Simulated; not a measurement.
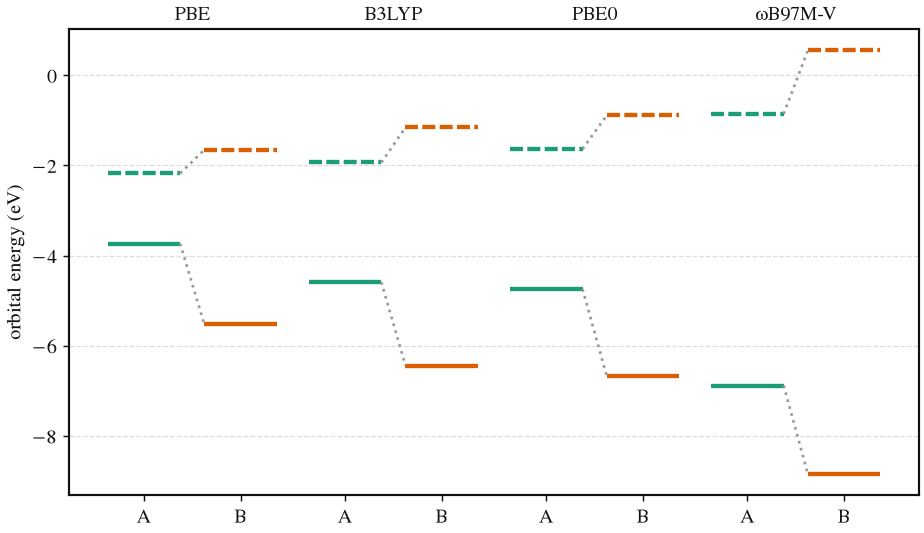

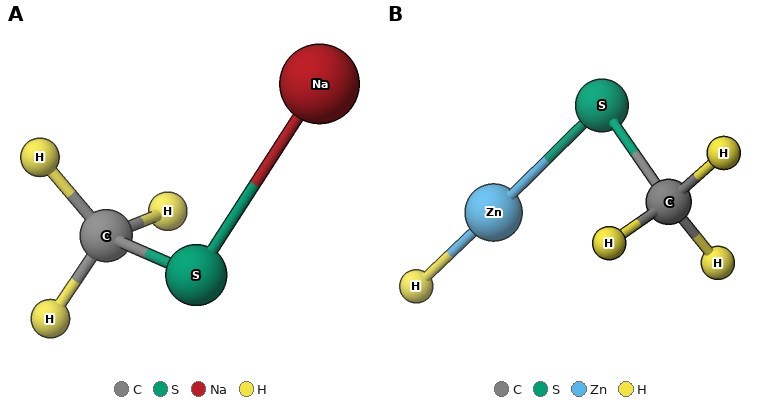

One change: A, CH₃NaS (SMILES C[S][Na]), becomes B, CH₄SZn (SMILES C[S][ZnH]). Na on S is replaced by ZnH. HOMO (solid) and LUMO (dashed) computed in def2-TZVPP at PBE0-D4/def2-TZVP geometries, both minima by their frequencies, gas phase. Empty levels above zero depend strongly on the basis.

Question: What does the change do to HOMO and LUMO?

Answer: PBE: the HOMO falls by 1.79 eV, the LUMO rises by 0.52 eV, and the separation goes from 1.56 to 3.87 eV. B3LYP: the HOMO falls by 1.85 eV, the LUMO rises by 0.78 eV, and the separation goes from 2.65 to 5.28 eV. PBE0: the HOMO falls by 1.92 eV, the LUMO rises by 0.74 eV, and the separation goes from 3.11 to 5.78 eV. ωB97M-V: the HOMO falls by 1.96 eV, the LUMO rises by 1.41 eV, and the separation goes from 6.02 to 9.39 eV.

Question: Do the functionals agree on the effect?

Answer: They agree on the direction for both levels; the HOMO shift lies between −1.96 and −1.79 eV and the LUMO shift between 0.52 and 1.41 eV, while the separations themselves differ by up to 5.5 eV between functionals.
